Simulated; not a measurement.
# Slab bands of 1T-BiTeBr, single

Aim: the slab bands of 1T-BiTeBr, single, with their weight on the outer layers.

Program: an electronic-structure code. Level of theory: plane-wave DFT, PBE-D3(BJ), built-in PAW, in the first sound run; inputs show where later runs differ. Results are calculated unless marked as measured.

## (1) Set-up

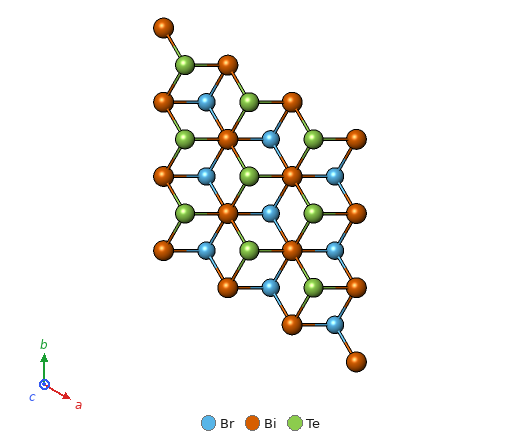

The starting structure, seen from above (bromine blue, bismuth orange, tellurium green). 3×3×1 cells are drawn. Some periodic images of atoms are drawn too.

The cell holds 3 atoms: 1 Br, 1 Bi and 1 Te. Its edges and angles: a = 4.296 Å, b = 4.296 Å, c = 37.211 Å, α = 90.0°, β = 90.0°, γ = 120.0°. Vacuum lies along c.

## (2) Relaxation

The starting cell is a guess, so the in-plane lattice and the atoms are relaxed first, with the slab cut off from its images along the normal.

Contents of input.yaml:

```yaml
crystal:
  lattice:
    - [4.2965, 0.0, 0.0]
    - [-2.14825, 3.7208781474, 0.0]
    - [0.0, 0.0, 37.210823101]
  atoms:
    - { symbol: Br, position: [0.6666666667, 0.3333333333, 0.458200023] }
    - { symbol: Bi, position: [0.0, 0.0, 0.4975467942] }
    - { symbol: Te, position: [0.3333333333, 0.6666666667, 0.541799977] }
  periodic: [true, true, false]
kpoints:
  mp_grid: { grid: [12, 12, 1] }
hamiltonian:
  xc: pbe
  dispersion: d3bj
scf:
  occupations: { method: fermi_dirac, width: 0.1 }
  convergence: { dr2_threshold: 1.0e-09 }
relax:
  f_tol: 0.01
  max_steps: 60
  cell: {}
output:
  write_potential: true
  write_density: true
  volumetric_format: npy
```

Run with:

```sh
> dft run input.yaml --threads 2 --pin off --max-ram 3072MiB --backend cpu --events-out ev --progress --plain --runs-dir out
```

Numbers of over 12 decimals in the logs are rounded to 6 here.

The log of the run:

```text
Warning: relax.cell: scf.convergence.dr2_threshold = 1e-9 eV is looser than the 1.7452648399e-10 eV advised for a relaxation that steers and ends on the stress (1e-10 eV for each atom of the cell: 3, times the square of relax.cell.stress_2d_tol = 0.05 N/m over 13.1 Å (the atoms' height at the walk's start and 5 Å past either face), 3.814e-2 GPa, over a crystal's default 0.05). What an SCF threshold leaves in a stress goes as its square root, and in the free energy as the threshold itself, and one threshold admits the most on a small cell: [figures from the program's tests cut] Set scf.convergence.dr2_threshold to 1.7452648399e-10 eV or tighter. [rest of the remark cut]
Engine: dft, aarch64-unknown-linux-gnu
Pseudopotentials: kind: paw
Pseudopotential: Br, paw, valence charge 7, recommended cutoff 420 eV (normal), Br.paw
Pseudopotential: Bi, paw, valence charge 15, recommended cutoff 420 eV (normal), Bi.paw
Pseudopotential: Te, paw, valence charge 16, recommended cutoff 420 eV (normal), Te.paw
Functional definition: PBE
  parameter kappa = 0.804
  parameter beta = 0.066725
  exchange = pbe_x(kappa = kappa, mu = beta*pi^2/3)
  correlation = pbe_c(beta = beta)
Crystal: 3 atoms, lattice volume = 594.880 Å³
Basis set: ecut = 420 eV, 11567 PW (Γ), exchange–correlation on 60×60×500 points (8 copies of the dense FFT grid, shifted against one another)
Bands: 23, of which v1, the nominal top of the filled ones, is band 19 counted from 1 (18 counted from 0)
Symmetry: 6 space group operations
Space group: P3m1 (ITA 156), of the structure as read, at distance tolerance 8.4e-5 Å
k-points: 19 of 144 (time reversal used)
Non-local potential: Br, projectors of the file, l = 0: 2, l = 1: 2, l = 2: 2
Non-local potential: Bi, projectors of the file, l = 0: 2, l = 1: 2, l = 2: 2, l = 3: 2
Non-local potential: Te, projectors of the file, l = 0: 2, l = 1: 2, l = 2: 2, l = 3: 2
PAW form: soft (Blöchl's): semilocal exchange-correlation on the pseudo side does not see the compensation charge
PAW one-centre angular grid: Br, 110 points (default); XC on 64 Gauss nodes
PAW one-centre angular grid: Bi, 590 points (default); XC on 64 Gauss nodes
PAW one-centre angular grid: Te, 590 points (default); XC on 64 Gauss nodes
Initial density: superposition of atomic densities (neutral atoms: chi_scale 0, normalization atom), corrected by the library's trained network
Initial wavefunctions: pseudopotential atomic-orbital guess
Functional: x = pbe(κ = 0.804, μ = 0.219515), c = pbe(β = 0.066725)
SCF iter   1: F=—  HF=-22161.592469 eV  |F-HF|=—  |Δ(HF+E_count)|=         —  Δρ=8.97e-4  dr2=8.64e-2  ethr=1.77e-3  ⟨swp⟩=16.3  Hψ=3636  notcnv=0
preconditioner: auto → Resta (q_TF=auto, 1.725 Å⁻¹)  ε∞=1.5  [insulator: Δε(μ)=1.427 eV  Ē_g=9.112 eV  σ=0.100 eV  W_gap=0.99  n_scr=50 (ndim 8)  ℏωp=6.4 eV  f_vac=0.808  D(μ)=0.00/eV (n_scr^D=0)  ε∞_Penn≈1.5  vacuum switching on, ρ_ref=6.0e-3 e/Å³]
SCF iter   2: F=—  HF=-22161.630535 eV  |F-HF|=—  |Δ(HF+E_count)|=   3.81e-2  Δρ=2.51e-3  dr2=4.76e-1  ethr=2.27e-4  ⟨swp⟩=5.0  Hψ=1283  notcnv=0  recentre
SCF iter   3: F=—  HF=-22161.585344 eV  |F-HF|=—  |Δ(HF+E_count)|=   4.52e-2  Δρ=4.37e-4  dr2=7.97e-3  ethr=2.27e-4  ⟨swp⟩=4.5  Hψ=1036  notcnv=0
SCF iter   4: F=—  HF=-22161.585080 eV  |F-HF|=—  |Δ(HF+E_count)|=   2.65e-4  Δρ=1.88e-4  dr2=6.02e-4  ethr=2.10e-5  ⟨swp⟩=3.1  Hψ=901  notcnv=0
SCF iter   5: F=—  HF=-22161.585052 eV  |F-HF|=—  |Δ(HF+E_count)|=   2.83e-5  Δρ=1.08e-4  dr2=9.16e-5  ethr=1.58e-6  ⟨swp⟩=2.6  Hψ=674  notcnv=0
SCF iter   6: F=—  HF=-22161.585129 eV  |F-HF|=—  |Δ(HF+E_count)|=   7.69e-5  Δρ=2.99e-5  dr2=9.19e-6  ethr=2.41e-7  ⟨swp⟩=2.7  Hψ=855  notcnv=0
SCF iter   7: F=—  HF=-22161.585135 eV  |F-HF|=—  |Δ(HF+E_count)|=   6.68e-6  Δρ=1.27e-5  dr2=2.22e-6  ethr=2.42e-8  ⟨swp⟩=3.0  Hψ=888  notcnv=0
SCF iter   8: F=—  HF=-22161.584945 eV  |F-HF|=—  |Δ(HF+E_count)|=   1.90e-4  Δρ=3.07e-6  dr2=1.13e-7  ethr=5.83e-9  ⟨swp⟩=2.1  Hψ=779  notcnv=0
SCF iter   9: F=—  HF=-22161.584945 eV  |F-HF|=—  |Δ(HF+E_count)|=  7.46e-10  Δρ=9.24e-7  dr2=1.35e-8  ethr=2.99e-10  ⟨swp⟩=3.4  Hψ=923  notcnv=0
SCF iter  10: F=-22161.584945 eV  HF=-22161.584945 eV  |F-HF|=5.17e-10  |Δ(HF+E_count)|=   2.55e-9  Δρ=2.60e-7  dr2=5.34e-10  ethr=2.63e-12  ⟨swp⟩=11.0  Hψ=3953  notcnv=0
SCF 1 converged in 10 iterations: F = -22161.584945 eV  dr2 = 5.34e-10
  greatest PAW one-centre occupation: 0.998 electrons in one spin orbital (limit 2), on the Te atom at site 2 (counted from 0), in its partial waves of l = 2
relax step   1: F+E_penalty+E_count = -22161.58494542 eV  Δ(F+E_penalty+E_count) = +0.000e0 eV  max|allowed force component| = 1.622e0 eV/Å  Δτ_max = 0.0000 Å  P = +3.274 N/m  Ω = 594.880 Å³  fix = [c, alpha, beta]  reactions: c +0.000 N/m  (10 SCF iters, accepted)
Crystal: 3 atoms, lattice volume = 600.228 Å³
Basis set: ecut = 420 eV, 11699 PW (Γ), exchange–correlation on 60×60×500 points (8 copies of the dense FFT grid, shifted against one another)
Initial density: handed on by an earlier stage of this run
Initial wavefunctions: those handed on with the density
iter 1 solved again at ethr=3.98e-4 eV; its pass at ethr=3.10e-3 eV (dr2=1.51e-1 eV) is discarded
SCF iter   1: F=—  HF=-22161.921027 eV  |F-HF|=—  |Δ(HF+E_count)|=         —  Δρ=2.06e-3  dr2=1.81e-1  ethr=3.98e-4  ⟨swp⟩=2.1  Hψ=3223  notcnv=0
eigensolver tolerance schedule calibrated: the retry pair's looser diagonalisation under-reported the residual by θ = 0.16 (0.18/decade); ethr = c·dr2/N_el runs at the constant in force after the calibration composes with the one it found (an armed cap, an earlier calibration), c = 3.0e-2
preconditioner: auto → Resta (q_TF=auto, 1.722 Å⁻¹)  ε∞=1.6  [insulator: Δε(μ)=1.593 eV  Ē_g=7.748 eV  σ=0.100 eV  W_gap=1.00  n_scr=50 (ndim 8)  ℏωp=6.1 eV  f_vac=0.799  D(μ)=0.00/eV (n_scr^D=0)  ε∞_Penn≈1.6  vacuum switching on, ρ_ref=4.4e-3 e/Å³]
SCF iter   2: F=—  HF=-22161.972712 eV  |F-HF|=—  |Δ(HF+E_count)|=   5.17e-2  Δρ=3.40e-3  dr2=8.36e-1  ethr=1.42e-4  ⟨swp⟩=4.7  Hψ=1302  notcnv=0  recentre
SCF iter   3: F=—  HF=-22161.900599 eV  |F-HF|=—  |Δ(HF+E_count)|=   7.21e-2  Δρ=1.18e-3  dr2=3.45e-2  ethr=1.42e-4  ⟨swp⟩=4.0  Hψ=1011  notcnv=0
SCF iter   4: F=—  HF=-22161.896286 eV  |F-HF|=—  |Δ(HF+E_count)|=   4.31e-3  Δρ=4.31e-4  dr2=8.39e-4  ethr=2.72e-5  ⟨swp⟩=2.9  Hψ=707  notcnv=0
SCF iter   5: F=—  HF=-22161.896353 eV  |F-HF|=—  |Δ(HF+E_count)|=   6.71e-5  Δρ=9.73e-5  dr2=8.10e-5  ethr=6.62e-7  ⟨swp⟩=3.0  Hψ=970  notcnv=0
SCF iter   6: F=—  HF=-22161.896361 eV  |F-HF|=—  |Δ(HF+E_count)|=   8.10e-6  Δρ=3.34e-5  dr2=5.29e-6  ethr=6.39e-8  ⟨swp⟩=3.0  Hψ=897  notcnv=0
[...]
SCF iter   2: F=—  HF=-22161.926940 eV  |F-HF|=—  |Δ(HF+E_count)|=   7.38e-3  Δρ=1.26e-3  dr2=1.18e-1  ethr=5.16e-5  ⟨swp⟩=3.4  Hψ=805  notcnv=0  recentre
SCF iter   3: F=—  HF=-22161.917163 eV  |F-HF|=—  |Δ(HF+E_count)|=   9.78e-3  Δρ=4.21e-4  dr2=4.99e-3  ethr=5.16e-5  ⟨swp⟩=2.6  Hψ=674  notcnv=0
SCF iter   4: F=—  HF=-22161.916571 eV  |F-HF|=—  |Δ(HF+E_count)|=   5.92e-4  Δρ=1.77e-4  dr2=1.34e-4  ethr=1.31e-5  ⟨swp⟩=1.9  Hψ=579  notcnv=0
SCF iter   5: F=—  HF=-22161.916570 eV  |F-HF|=—  |Δ(HF+E_count)|=   1.56e-6  Δρ=4.42e-5  dr2=7.75e-6  ethr=3.52e-7  ⟨swp⟩=3.1  Hψ=761  notcnv=0
SCF iter   6: F=—  HF=-22161.916584 eV  |F-HF|=—  |Δ(HF+E_count)|=   1.49e-5  Δρ=1.82e-5  dr2=1.31e-6  ethr=2.04e-8  ⟨swp⟩=3.3  Hψ=812  notcnv=0
SCF iter   7: F=—  HF=-22161.916393 eV  |F-HF|=—  |Δ(HF+E_count)|=   1.91e-4  Δρ=2.08e-6  dr2=2.21e-8  ethr=3.46e-9  ⟨swp⟩=3.0  Hψ=832  notcnv=0
SCF iter   8: F=—  HF=-22161.916393 eV  |F-HF|=—  |Δ(HF+E_count)|=   2.82e-8  Δρ=5.15e-7  dr2=1.23e-9  ethr=5.81e-11  ⟨swp⟩=3.1  Hψ=898  notcnv=0
SCF iter   9: F=-22161.916393 eV  HF=-22161.916393 eV  |F-HF|=1.09e-11  |Δ(HF+E_count)|=   3.54e-9  Δρ=1.43e-7  dr2=1.75e-10  ethr=2.63e-12  ⟨swp⟩=11.8  Hψ=3384  notcnv=0
SCF 3 converged in 9 iterations: F = -22161.916393 eV  dr2 = 1.75e-10
relax step   3: F+E_penalty+E_count = -22161.91639308 eV  Δ(F+E_penalty+E_count) = -2.022e-2 eV  max|allowed force component| = 1.661e-1 eV/Å  Δτ_max = 0.0668 Å  P = -0.380 N/m  Ω = 599.505 Å³  energy of the carried Pulay correction = -1.191e-4 eV  fix = [c, alpha, beta]  reactions: c -0.000 N/m  (9 SCF iters, accepted)
[...]
relax step   4: F+E_penalty+E_count = -22161.91984896 eV  Δ(F+E_penalty+E_count) = -3.456e-3 eV  max|allowed force component| = 4.273e-2 eV/Å  Δτ_max = 0.0144 Å  P = -0.262 N/m  Ω = 595.436 Å³  energy of the carried Pulay correction = -1.435e-5 eV  fix = [c, alpha, beta]  reactions: c -0.000 N/m  (8 SCF iters, accepted)
[...]
relax step   5: F+E_penalty+E_count = -22161.92161627 eV  Δ(F+E_penalty+E_count) = -1.767e-3 eV  max|allowed force component| = 2.328e-2 eV/Å  Δτ_max = 0.0145 Å  P = -0.043 N/m  Ω = 588.790 Å³  energy of the carried Pulay correction = +1.582e-4 eV  fix = [c, alpha, beta]  reactions: c -0.000 N/m  (9 SCF iters, accepted)
[...]
relax step   6: F+E_penalty+E_count = -22161.92170569 eV  Δ(F+E_penalty+E_count) = -8.942e-5 eV  max|allowed force component| = 5.893e-3 eV/Å  Δτ_max = 0.0015 Å  P = -0.005 N/m  Ω = 587.797 Å³  energy of the carried Pulay correction = +1.841e-4 eV  fix = [c, alpha, beta]  reactions: c -0.000 N/m  (7 SCF iters, accepted)
Initial wavefunctions: pseudopotential atomic-orbital guess (no wavefunctions were taken with the density)
iter 1 solved again at ethr=2.41e-6 eV; its pass at ethr=3.10e-3 eV (dr2=9.17e-4 eV) is discarded
SCF iter   1: F=—  HF=-22161.921727 eV  |F-HF|=—  |Δ(HF+E_count)|=         —  Δρ=5.38e-6  dr2=4.41e-8  ethr=2.41e-6  ⟨swp⟩=5.0  Hψ=4896  notcnv=0
eigensolver tolerance schedule: the retry pair's looser diagonalisation over-reported the residual by 20781.94 of it (diagonalisation noise at an unbounded share of the residual, at the tolerance the schedule requests for it); recorded, not acted on — ethr = c·dr2/N_el stays at c = 1.0e-1
preconditioner: auto → Resta (q_TF=auto, 1.728 Å⁻¹)  ε∞=1.6  [insulator: Δε(μ)=1.737 eV  Ē_g=8.715 eV  σ=0.100 eV  W_gap=1.00  n_scr=38 (ndim 8)  ℏωp=6.5 eV  f_vac=0.796  D(μ)=0.00/eV (n_scr^D=0)  ε∞_Penn≈1.6  vacuum switching on, ρ_ref=5.5e-3 e/Å³]
SCF iter   2: F=—  HF=-22161.921528 eV  |F-HF|=—  |Δ(HF+E_count)|=   1.99e-4  Δρ=2.82e-6  dr2=7.31e-8  ethr=1.16e-10  ⟨swp⟩=6.2  Hψ=1815  notcnv=0
SCF iter   3: F=—  HF=-22161.921528 eV  |F-HF|=—  |Δ(HF+E_count)|=   1.01e-8  Δρ=2.16e-6  dr2=1.61e-7  ethr=1.16e-10  ⟨swp⟩=3.3  Hψ=886  notcnv=0
SCF iter   4: F=—  HF=-22161.921528 eV  |F-HF|=—  |Δ(HF+E_count)|=   8.09e-9  Δρ=8.29e-7  dr2=1.88e-8  ethr=1.16e-10  ⟨swp⟩=2.9  Hψ=717  notcnv=0
SCF iter   5: F=-22161.921528 eV  HF=-22161.921528 eV  |F-HF|=1.46e-10  |Δ(HF+E_count)|=  7.20e-10  Δρ=2.95e-7  dr2=4.11e-10  ethr=2.63e-12  ⟨swp⟩=17.7  Hψ=4517  notcnv=0
SCF 7 converged in 5 iterations: F = -22161.921528 eV  dr2 = 4.11e-10
relax step   7: F+E_penalty+E_count = -22161.92152802 eV  Δ(F+E_penalty+E_count) = +1.777e-4 eV  max|allowed force component| = 5.931e-3 eV/Å  Δτ_max = 0.0000 Å  P = -0.005 N/m  Ω = 587.797 Å³  fix = [c, alpha, beta]  reactions: c -0.000 N/m  stress off target by 5.45e-3 N/m on what of the cell is left free  SCF on the basis re-selected at this cell (its energy is not comparable with the rows above)  (5 SCF iters)
basis re-selected at this cell: Δ(F+E_penalty+E_count) = +1.777e-4 eV, ΔP = -0.001 N/m vs the last step (what re-selecting the basis moved, of the pressure what is left beyond the Pulay correction that the steps carried, after the strain that the cell walked since its last selection, with what the two solves' SCF thresholds leave and, on support functions, any second-order correction that the steps lacked; it is no m [...]
WARN: The output density's exchange-correlation potential varies sharply where the density is thin. Do not read a vacuum level from v_tot or v_xc, or from such a field of the output density. On a cell that repeats whose density bears no net charge and no dipole along the vacuum's axis use v_es (v_loc + v_h of the components); under efield.dipole_correction with no amplitude use v_es + v_field, which holds any externa [...]
SCF converged after 5 iterations
Free energy (F): -22161.921528 eV
Harris-Foulkes:  -22161.921528 eV  (|F-HF|=1.46e-10)
Internal energy: -22161.921499 eV  (E = F + TS)
E sigma→0 (E₀):  -22161.921513 eV
Entropy (-TS):   -0.000029 eV (-0.010 meV/atom)
Fermi energy:    -5.091922 eV
--- Per-component energies (eV) ---
  E_band       = -899.120878
  E_kinetic    = 613.759941
  E_local      = -66554.237983  (includes V_loc(G=0)·N_el)
  E_nonlocal   = 321.754390
  E_hartree    = 32874.115160
  E_xc         = -539.793501
  E_vxc        = -351.258367  (∫ρ·V_xc dr)
  E_paw        = -17571.674784  (= ΣΔE_a)
  E_vpaw       = -677.369715  (= ΣTr[D̂ρ^β])
  E_aug_tail   = -0.000609  (compensation charges beyond the density's cutoff)
  E_ewald      = 28694.904922
  E_disp       = -0.749034  (pairwise vdW)
  E_smearing   = -0.000029  (= −TS)
  E_closure    = 0.000000  (closes the sum)
  Σ components = -22161.921528   (vs F -22161.921528, Δ=0.00e0)
--- Forces (eV/Å), atoms counted from 1 ---
  atom   1  Br     0.00000000     0.00000000     0.00356366
  atom   2  Bi    -0.00000000    -0.00000000    -0.00593135
  atom   3  Te    -0.00000000     0.00000000     0.00236637
  max |Σ_I F_I| component: 1.32e-6 eV/Å
--- 2D stress c σ (N/m, compression-positive) ---
       -0.005449       0.000000      -0.000000
        0.000000      -0.005449       0.000000
       -0.000000       0.000000      -0.000000
  P = ½ c Tr σ = -0.0054 N/m
--- Band table (eV; the first three rows and the last of 19) ---
  k-point 0: bands = [... 15 lower, -7.6136, -6.5142, -6.2647, -6.2647, -4.3774, -3.4582, -3.4582, -0.8840]
  k-point 1: bands = [... 15 lower, -7.6814, -6.8035, -6.3263, -6.1941, -4.0310, -3.4792, -3.3465, -0.7911]
  k-point 2: bands = [... 15 lower, -7.8587, -7.1935, -6.4681, -6.1462, -3.8865, -3.0915, -2.9884, -0.5794]
  k-point 18: bands = [... 15 lower, -9.1585, -7.4414, -7.1150, -6.5871, -3.1609, -2.3317, -2.0730, 1.1082]
  the weakly bound empty levels are not read free of the cell's end (no_gap_told)
--- Relaxed structure (6 steps of the walk, 6 accepted, 1 SCFs on fresh bases) ---
  F+E_penalty+E_count = -22161.92152802 eV   max|allowed force component| = 5.931e-3 eV/Å   (the final SCF, on the basis selected at the relaxed cell)
  cell:  # Å, volume = 587.7975 Å³
    - [4.270846, 0.0, 0]
    - [-2.135423, 3.698661, 0]
    - [0, 0, 37.210823101]
  atoms:
    - { symbol: Br, position: [0.666667, 0.333333, 0.450382] }
    - { symbol: Bi, position: [0, 0, 0.499764] }
    - { symbol: Te, position: [0.333333, 0.666667, 0.547401] }
```

Wall time 1.7 min (2 threads of Arm Neoverse V1, shared host); peak memory 0.78 GiB.

The steps of the relaxation:

```
step  energy less that of the first step (eV)  largest force component (eV/Å)  volume (Å³)
   1                                   0.0000                          1.6215       594.88
   2                                  -0.3112                          0.4035       600.23
   3                                  -0.3314                          0.1661       599.51
   4                                  -0.3349                          0.0427       595.44
   5                                  -0.3367                          0.0233       588.79
   6                                  -0.3368                          0.0059       587.80
  7*                                  -0.3366                          0.0059       587.80
```

Relaxation steps marked * repeat the geometry before them on a plane-wave basis chosen anew for their cell, so energy and pressure can jump there.

Forces are held to the 6 operations that the run works with; a distortion that breaks them can't arise in this run.

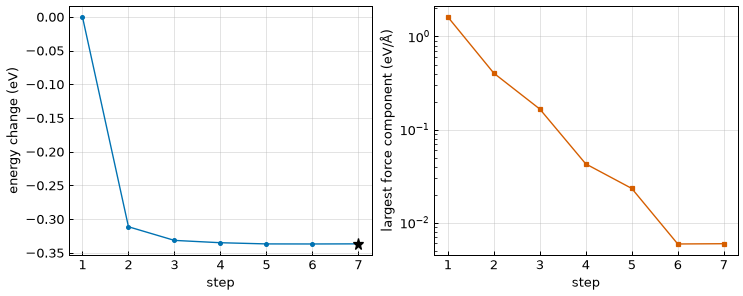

Energy and largest force along the relaxation. Stars mark steps on a basis chosen anew.

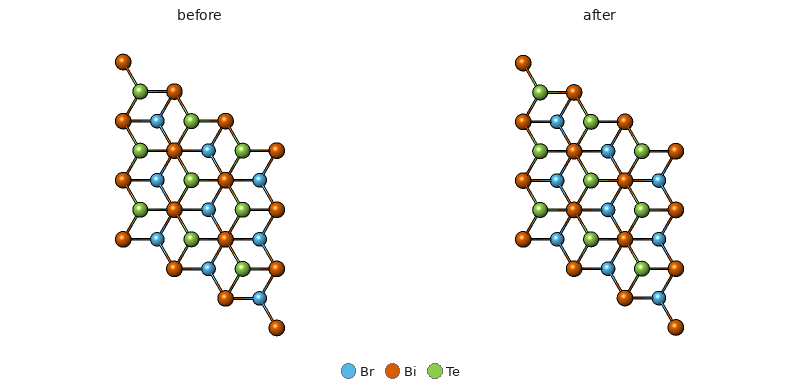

Before and after, at one scale.

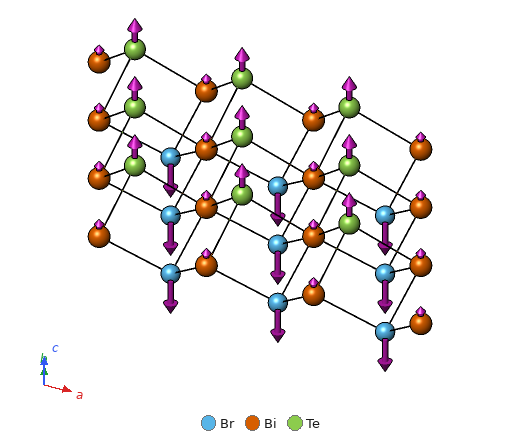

Displacements in the relaxation, exaggerated, measured against the changing cell; the longest in the cell stands for 0.29 Å. 3×3×1 cells are drawn. Some periodic images of atoms are drawn too.

```
cell as run  before  after  change
      a (Å)   4.296  4.271  -0.6 %
      b (Å)   4.296  4.271  -0.6 %
```

The atoms that moved most (Å, along periodic axes as changes of fractional coordinates times the final cell, across vacuum about the mean position):

```
atom     dx     dy      dz  length
 Br1  0.000  0.000  -0.291   0.291
 Te3  0.000  0.000   0.208   0.208
 Bi2  0.000  0.000   0.083   0.083
```

The relaxed structure:

```
Br Bi Te
1.0
     4.27085    0.00000    0.00000
    -2.13542    3.69866    0.00000
     0.00000    0.00000   37.21082
Br Bi Te
1 1 1
Direct
  0.66667 0.33333 0.45038
  0.00000 0.00000 0.49976
  0.33333 0.66667 0.54740
```

The lattice constant a goes from 4.296 to 4.271 Å.

(Part 1 of 3 ends here.)

[Logs are printed without paths, hosts, clocks, repeated set-up lines and the standing remarks that a program may print on its own settings, such as how far it seeks lower states.]

[Hosts, paths, dates, database ids (printed as entryN), source tags and the programs' standing remarks are cut or masked in the printed files.]

[Maps of the electrostatic potential energy from the program leave out the sawtooth potential of an applied field or a dipole correction, so their vacuum need not be flat; planar profiles and work functions include it.]
